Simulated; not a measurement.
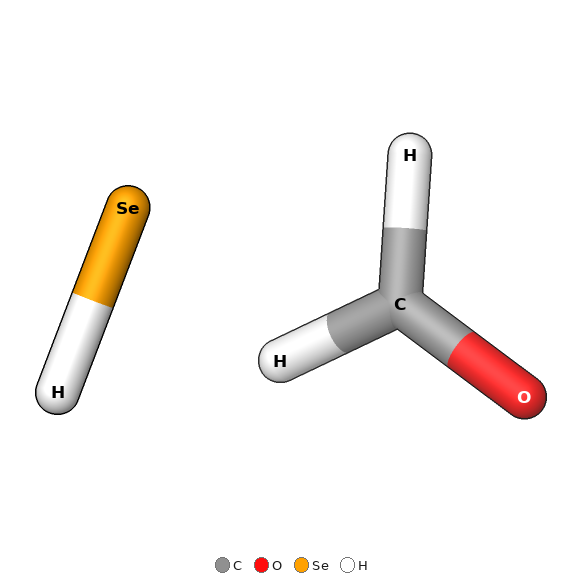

The picture shows a molecular structure as a stick model. Every bond is drawn as one stick, whatever its order.

State: charge −1, singlet. The computed structure is the end point of a PBE-D4/def2-SVPD optimisation. No frequency run is at hand to confirm it as a minimum.

Describe the molecule.

Formula CH3OSe(-). Judged by distances it falls into 2 fragments: CH2O, HSe. This geometry has C1 symmetry. Coordination: 1 C trigonal planar.

Run time: the run behind this (6 atoms in its input) took 60 s (wall time) on 2 threads of Arm Neoverse V2. The host was shared, and the program was a development build.
